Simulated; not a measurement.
# Work function of 1T-FeI₂ under 1T-NiTe₂

1T-FeI₂ under 1T-NiTe₂ between vacuum on both sides (PBE-D3(BJ), 12 × 12 k-points in the plane). The curve is the electrostatic potential energy of an electron, averaged over planes parallel to the surface; zero is the Fermi level.

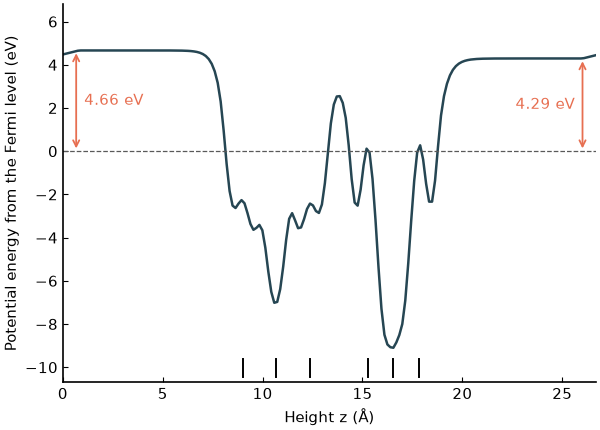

Away from the layers the potential is flat, and its height above the Fermi level is the work function: 4.29 eV on the upper face and 4.66 eV on the lower one. The difference of 0.37 eV is the step that the slab's dipole makes between its two sides. The kink at the cell's edge is the counter-step of the dipole correction. The ticks at the foot mark the six atomic layers, 8.8 Å from the first to the last. Near the atoms the curve depends on how their cores are smoothed; only its flat parts count here. Both sheets share one cell in the plane, so at least one of them is strained.

Unless a measurement is named, the values are calculated.

Measured cost: 1.7 min on 4 threads of Arm Neoverse V1, shared host (SCF, bands and DOS, PBE-D3(BJ), spin-polarised, FeNiTe2I2, 6 atoms, k-mesh 12×12×1, cutoff 420 eV).
